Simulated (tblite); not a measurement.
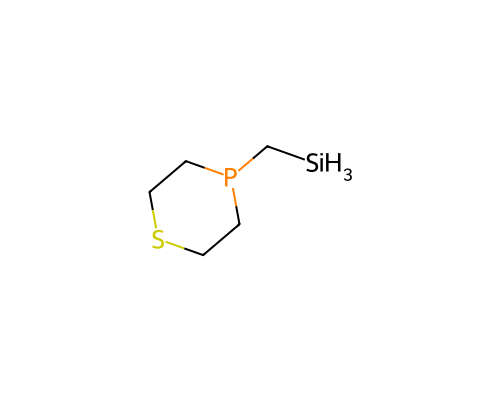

Structural formula above. The geometry was computed by an optimisation with GFN2-xTB. A GFN2-xTB frequency run at this geometry shows a minimum.

What does the molecule look like in three dimensions?

The molecule is C5H13PSSi. As SMILES it reads `[SiH3]CP1CCSCC1`. Independent rings (smallest set): 1 of 6 members. Among its groups: thioether, Si–H bond. The point group is C1. Coordination: 1 Si tetrahedral; 5 C tetrahedral; 1 P trigonal pyramidal; 1 S bent.

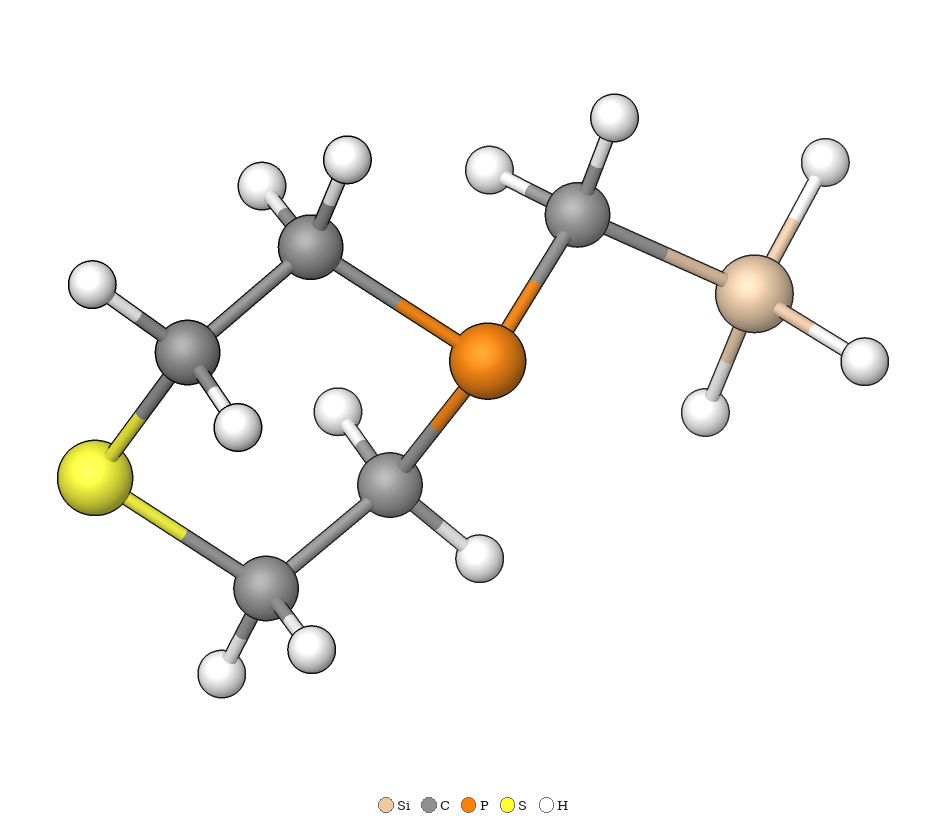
